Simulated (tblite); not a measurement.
**Geometry relaxation, with input and output: GeBCl3O2**

GeBCl3O2, computed with GFN2-xTB geometry optimisation, gas phase (tblite 0.8.0).

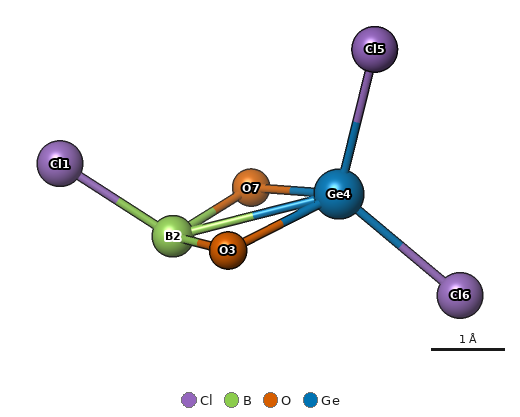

The starting structure (ball-and-stick view, seen at a tilt; atoms are numbered from 1 in the order of the input). Sticks mark near contacts. Bond lengths as drawn: B–Cl 1.85 Å, B–Ge 2.41 Å, B–O 1.53 to 1.57 Å, Cl–Ge 2.19 to 2.20 Å and Ge–O 1.88 to 1.89 Å.

Input
```
{"job": {"kind": "relax", "xc": "GFN2-xTB", "basis": "xTB"}, "charge": 0, "multiplicity": 1}
Cl     0.468472    -2.681153    -1.531930
B     -0.856250    -1.413018    -1.752854
O     -0.360796     0.036109    -1.693100
Ge    -1.574277     0.357321    -0.288730
Cl    -0.598639     0.660377     1.654318
Cl    -3.211698     1.713634    -0.806528
O     -1.954491    -1.464252    -0.626788
```

The first line tells a small driver script what to run in tblite; the rest is the geometry in Å.

Hardware: 1 CPU thread, shared host.

Launch command:
```bash
OMP_NUM_THREADS=1 python <driver script> task.json out
```

Log
```
step      E/eV     max force
  0    -683.11347    5.228
  1    -683.87575    3.960
  2    -684.48731    2.009
  3    -684.60452    1.163
  4    -684.71031    0.848
  5    -684.74146    0.613
  6    -684.78634    0.514
  7    -684.79950    0.410
  8    -684.83416    0.389
  9    -684.84653    0.317
 10    -684.85965    0.376
 11    -684.86910    0.356
 12    -684.87850    0.279
 13    -684.88440    0.226
 14    -684.89085    0.300
 15    -684.89886    0.360
 16    -684.90930    0.378
 17    -684.92321    0.396
 18    -684.94071    0.424
 19    -684.95789    0.359
 20    -684.97053    0.368
 21    -684.97853    0.352
 22    -684.98259    0.196
 23    -684.98417    0.097
 24    -684.98459    0.063
 25    -684.98466    0.036
 26    -684.98473    0.021
 27    -684.98476    0.018
 28    -684.98480    0.017
 29    -684.98484    0.024
 30    -684.98492    0.030
 31    -684.98500    0.023
 32    -684.98503    0.008
 33    -684.98503    0.003
```

Trajectory as extended XYZ (Å, eV, eV/Å), 14 of the 34 frames kept, from step=0 to step=33
```
7
Properties=species:S:1:pos:R:3:forces:R:3 step=0 energy=-683.11347
Cl    0.4685   -2.6812   -1.5319   -1.7590   1.2110  -0.9810
B    -0.8563   -1.4130   -1.7529    1.2280   1.7810   4.7590
O    -0.3608    0.0361   -1.6931   -1.8320  -2.9690  -0.1690
Ge   -1.5743    0.3573   -0.2887   -0.1070  -0.2230   0.0070
Cl   -0.5986    0.6604    1.6543   -0.5080  -0.1520  -1.0600
Cl   -3.2117    1.7136   -0.8065    0.7690  -0.6020   0.2530
O    -1.9545   -1.4643   -0.6268    2.2090   0.9550  -2.8100
7
Properties=species:S:1:pos:R:3:forces:R:3 step=3 energy=-684.60452
Cl    0.3808   -2.6252   -1.5859   -0.3930   0.0270  -0.5260
B    -0.7823   -1.3584   -1.5319    0.8080  -0.2600   0.7950
O    -0.4236   -0.0594   -1.7057    0.2510   0.7010   0.0270
Ge   -1.5868    0.3546   -0.2917   -0.1830   0.0520  -0.3130
Cl   -0.6273    0.6501    1.5927   -0.2670  -0.1340  -0.6110
Cl   -3.1689    1.6798   -0.7924    0.3180  -0.2620   0.1090
O    -1.8796   -1.4326   -0.7307   -0.5340  -0.1230   0.5190
7
Properties=species:S:1:pos:R:3:forces:R:3 step=5 energy=-684.74146
Cl    0.3461   -2.6194   -1.6287    0.1400  -0.4150  -0.3710
B    -0.7264   -1.3595   -1.4468   -0.2800   0.5210   0.1610
O    -0.4186   -0.0339   -1.7031    0.0390  -0.1060   0.5570
Ge   -1.5994    0.3554   -0.3127   -0.0310  -0.1440  -0.3390
Cl   -0.6483    0.6403    1.5451   -0.1230  -0.0690  -0.2990
Cl   -3.1442    1.6596   -0.7840   -0.0720   0.0460  -0.0390
O    -1.8970   -1.4335   -0.7153    0.3270   0.1670   0.3310
7
Properties=species:S:1:pos:R:3:forces:R:3 step=8 energy=-684.83416
Cl    0.3200   -2.6531   -1.7155   -0.2390   0.1410  -0.1760
B    -0.7068   -1.3427   -1.3936    0.2360  -0.2710  -0.0520
O    -0.3873   -0.0226   -1.6187    0.2870  -0.0770  -0.1110
Ge   -1.6229    0.3560   -0.3531   -0.1350   0.2720   0.2420
Cl   -0.6797    0.6253    1.4718    0.0420   0.0960   0.1910
Cl   -3.1551    1.6645   -0.7936   -0.2090   0.1120  -0.1570
O    -1.8559   -1.4184   -0.6429    0.0190  -0.2720   0.0630
7
Properties=species:S:1:pos:R:3:forces:R:3 step=10 energy=-684.85965
Cl    0.2966   -2.6569   -1.7577   -0.0400  -0.1170  -0.2340
B    -0.6931   -1.3544   -1.3882    0.0570   0.1480   0.2050
O    -0.3581   -0.0319   -1.5876    0.0830  -0.0330  -0.1570
Ge   -1.6390    0.3728   -0.3501    0.0400  -0.0220   0.0340
Cl   -0.6868    0.6276    1.4619    0.0580   0.1710   0.3300
Cl   -3.1796    1.6786   -0.8106   -0.1010   0.0100  -0.1370
O    -1.8276   -1.4266   -0.6133   -0.0980  -0.1560  -0.0410
7
Properties=species:S:1:pos:R:3:forces:R:3 step=13 energy=-684.88440
Cl    0.2629   -2.6716   -1.8314   -0.0230  -0.0660  -0.1220
B    -0.6675   -1.3549   -1.3531   -0.0410  -0.0420  -0.0760
O    -0.3258   -0.0432   -1.5710   -0.1560   0.0510   0.1230
Ge   -1.6483    0.3842   -0.3428    0.1400  -0.1200   0.0240
Cl   -0.6911    0.6513    1.4864   -0.0770   0.1610   0.1130
Cl   -3.2099    1.6880   -0.8430    0.1270  -0.1770  -0.0580
O    -1.8080   -1.4447   -0.5908    0.0300   0.1930  -0.0040
7
Properties=species:S:1:pos:R:3:forces:R:3 step=15 energy=-684.89886
Cl    0.2448   -2.6855   -1.8790   -0.1400   0.1440   0.0030
B    -0.6590   -1.3573   -1.3433   -0.0470  -0.1460  -0.2490
O    -0.3239   -0.0440   -1.5602    0.0210   0.0320   0.1050
Ge   -1.6372    0.3789   -0.3327    0.0310   0.1040   0.1700
Cl   -0.6980    0.6834    1.5206   -0.1660   0.0980  -0.1080
Cl   -3.2128    1.6742   -0.8668    0.2460  -0.2630  -0.0010
O    -1.8017   -1.4407   -0.5843    0.0550   0.0310   0.0800
7
Properties=species:S:1:pos:R:3:forces:R:3 step=18 energy=-684.94071
Cl    0.1742   -2.7014   -2.0075   -0.2340   0.3240   0.1060
B    -0.6585   -1.3715   -1.3599   -0.1600   0.2220   0.0000
O    -0.3105   -0.0431   -1.5097    0.3780  -0.1010  -0.1620
Ge   -1.5977    0.3761   -0.2802   -0.0110   0.0710   0.0990
Cl   -0.7486    0.7885    1.5918   -0.1160   0.0090  -0.1530
Cl   -3.1747    1.5881   -0.9312    0.1310  -0.1270   0.0170
O    -1.7720   -1.4277   -0.5489    0.0110  -0.3980   0.0920
7
Properties=species:S:1:pos:R:3:forces:R:3 step=20 energy=-684.97053
Cl    0.0967   -2.6875   -2.1048   -0.1530   0.2240   0.0770
B    -0.6633   -1.3687   -1.3635   -0.0670   0.1800   0.1030
O    -0.2713   -0.0504   -1.4736    0.1320  -0.0740  -0.0460
Ge   -1.5717    0.3783   -0.2384    0.1160  -0.2860  -0.2010
Cl   -0.7989    0.8652    1.6234    0.0180   0.0230   0.0700
Cl   -3.1377    1.5150   -0.9789   -0.0740   0.0470  -0.0450
O    -1.7413   -1.4429   -0.5098    0.0290  -0.1130   0.0420
7
Properties=species:S:1:pos:R:3:forces:R:3 step=23 energy=-684.98417
Cl    0.0238   -2.6607   -2.1774   -0.0260   0.0350   0.0080
B    -0.6604   -1.3615   -1.3503    0.0540  -0.0780  -0.0210
O    -0.2324   -0.0593   -1.4445   -0.0460   0.0150   0.0400
Ge   -1.5495    0.3608   -0.2270    0.0080  -0.0310  -0.0270
Cl   -0.8344    0.9186    1.6452    0.0140  -0.0180   0.0060
Cl   -3.1209    1.4696   -1.0179   -0.0160   0.0030  -0.0210
O    -1.7140   -1.4586   -0.4737    0.0110   0.0740   0.0150
7
Properties=species:S:1:pos:R:3:forces:R:3 step=25 energy=-684.98466
Cl    0.0193   -2.6579   -2.1804    0.0060  -0.0180  -0.0150
B    -0.6567   -1.3637   -1.3477    0.0030   0.0100   0.0120
O    -0.2318   -0.0593   -1.4404   -0.0010   0.0060  -0.0060
Ge   -1.5498    0.3589   -0.2299   -0.0110   0.0290   0.0180
Cl   -0.8351    0.9176    1.6430    0.0090  -0.0170   0.0000
Cl   -3.1222    1.4698   -1.0198    0.0010  -0.0120  -0.0170
O    -1.7113   -1.4563   -0.4703   -0.0060   0.0010   0.0080
7
Properties=species:S:1:pos:R:3:forces:R:3 step=28 energy=-684.98480
Cl    0.0145   -2.6576   -2.1874   -0.0010   0.0040   0.0050
B    -0.6551   -1.3640   -1.3457   -0.0120   0.0100   0.0020
O    -0.2301   -0.0596   -1.4382   -0.0030   0.0060   0.0020
Ge   -1.5497    0.3608   -0.2274    0.0060  -0.0080  -0.0080
Cl   -0.8364    0.9198    1.6451    0.0100  -0.0120   0.0070
Cl   -3.1217    1.4660   -1.0246   -0.0030  -0.0060  -0.0150
O    -1.7092   -1.4563   -0.4674    0.0030   0.0060   0.0070
7
Properties=species:S:1:pos:R:3:forces:R:3 step=30 energy=-684.98492
Cl    0.0104   -2.6552   -2.1897    0.0060  -0.0090   0.0000
B    -0.6554   -1.3628   -1.3444   -0.0160   0.0110   0.0020
O    -0.2297   -0.0589   -1.4376   -0.0050   0.0140   0.0090
Ge   -1.5491    0.3623   -0.2259    0.0140  -0.0230  -0.0140
Cl   -0.8352    0.9179    1.6472    0.0070  -0.0050   0.0060
Cl   -3.1208    1.4610   -1.0308   -0.0080   0.0030  -0.0100
O    -1.7080   -1.4552   -0.4643    0.0030   0.0100   0.0060
7
Properties=species:S:1:pos:R:3:forces:R:3 step=33 energy=-684.98503
Cl    0.0132   -2.6550   -2.1842   -0.0010  -0.0020   0.0000
B    -0.6573   -1.3609   -1.3444    0.0010   0.0010   0.0000
O    -0.2324   -0.0566   -1.4394   -0.0010   0.0030   0.0010
Ge   -1.5495    0.3632   -0.2272    0.0000  -0.0010   0.0010
Cl   -0.8303    0.9104    1.6470    0.0000   0.0000  -0.0010
Cl   -3.1221    1.4610   -1.0336    0.0000   0.0010  -0.0010
O    -1.7093   -1.4531   -0.4639    0.0010  -0.0020  -0.0010
```

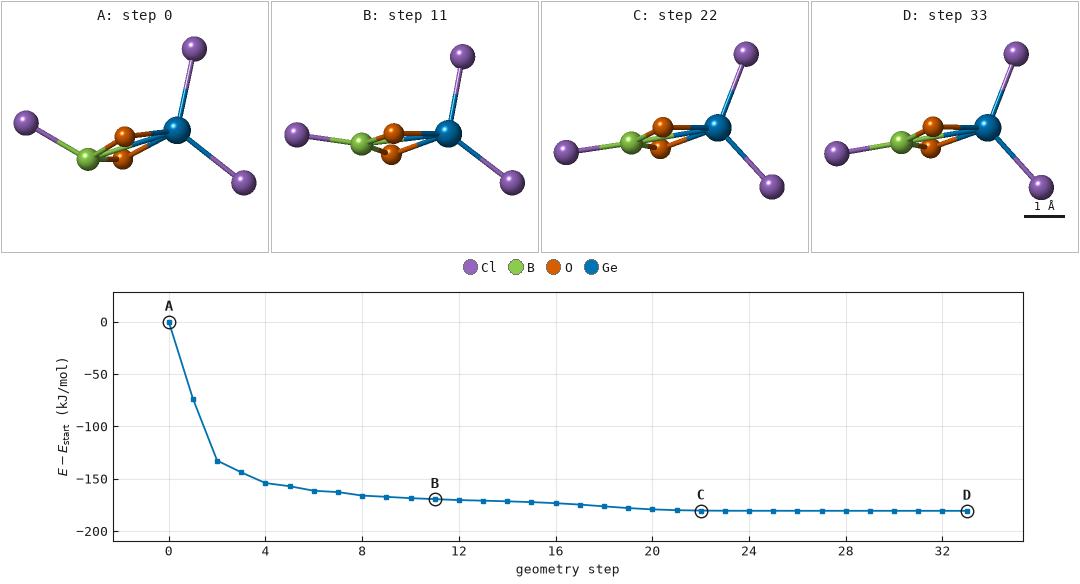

Frames of the relaxation (ball-and-stick view, seen at a tilt) above the curves, on which the letters mark them (steps are counted from 0).

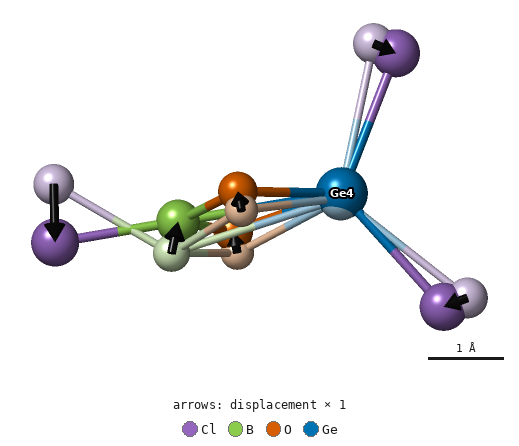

Start (faint) and end (solid) with the displacements as black arrows, at true length (ball-and-stick view, seen at a tilt). The two geometries are laid on each other by the best rigid fit. The largest move after the best rigid fit is that of Cl1, 0.81 Å. By element the largest moves are Cl 0.81 Å, B 0.45 Å, O 0.30 Å, Ge 0.07 Å. Distances before and after: B2–O7 1.574 → 1.375 Å, B2–Ge4 2.407 → 2.240 Å, Cl1–B2 1.847 → 1.682 Å, B2–O3 1.533 → 1.375 Å. Among the angles that change: Cl1–B2–Ge4 130.2° → 180.0°, Cl1–B2–O7 113.1° → 125.0°, Cl1–B2–O3 114.4° → 124.9°. The energy falls by 180.6 kJ/mol in 33 geometry steps. Largest force component: 4.8 eV/Å at the start, 0.003 eV/Å at the end. (Atoms are counted from 1 in the order of the input.)

Key numbers

- outcome: converged
- total energy: −684.9850 eV
- wall time: 1.1 s
- peak memory: 0.18 GiB

Hardware: one thread of Arm Neoverse V1. The machine was shared with other jobs.
